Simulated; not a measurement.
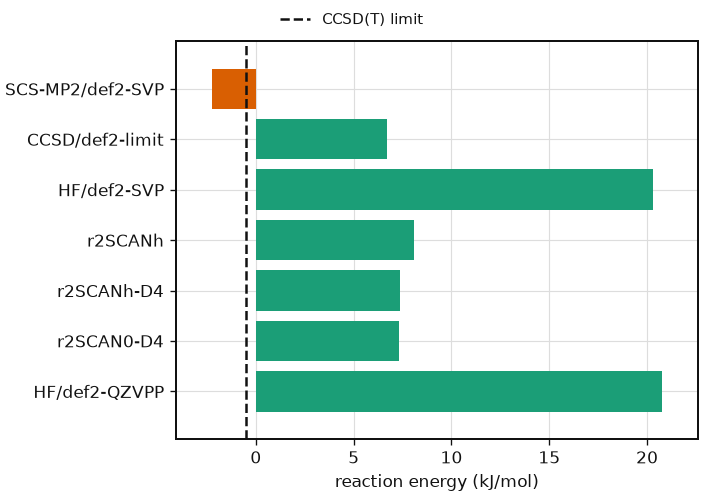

Electronic reaction energy of TiCl₄ ([Cl][Ti]([Cl])([Cl])[Cl]) + HI (I) → TiICl₃ ([Cl][Ti]([Cl])([Cl])[I]) + HCl (Cl) (SMILES in brackets) at several levels (functionals in def2-TZVPP unless a basis is named), isolated molecules at PBE0-D4 triple-zeta geometries, minima by their frequencies, no zero-point or thermal terms. The line is frozen-core CCSD(T) at the basis limit (MP2 extrapolated from triple and quadruple zeta, plus CCSD(T) less MP2 in a smaller set). No dispersion term is added to r2SCANh. The distance of SCS-MP2/def2-SVP and HF/def2-SVP to the limit includes basis error. Core potentials past Kr.

What do zero-point energy and temperature add?

Zero-point change 2.3 kJ/mol; at 298.15 K and 1 bar the CCSD(T) limit plus thermal terms gives an enthalpy of reaction of 2.7 and a free energy of −0.9 kJ/mol (harmonic PBE0-D4 modes, ideal gas).

What range do the values span, the line included?

From −2.3 kJ/mol (SCS-MP2/def2-SVP) to 20.8 kJ/mol (HF/def2-QZVPP).

Caveats: no scalar relativity up to krypton; outer-core shells are correlated without core-valence functions, which makes the correlated values less sure; spin-orbit coupling is left out, and with I it can shift these values.
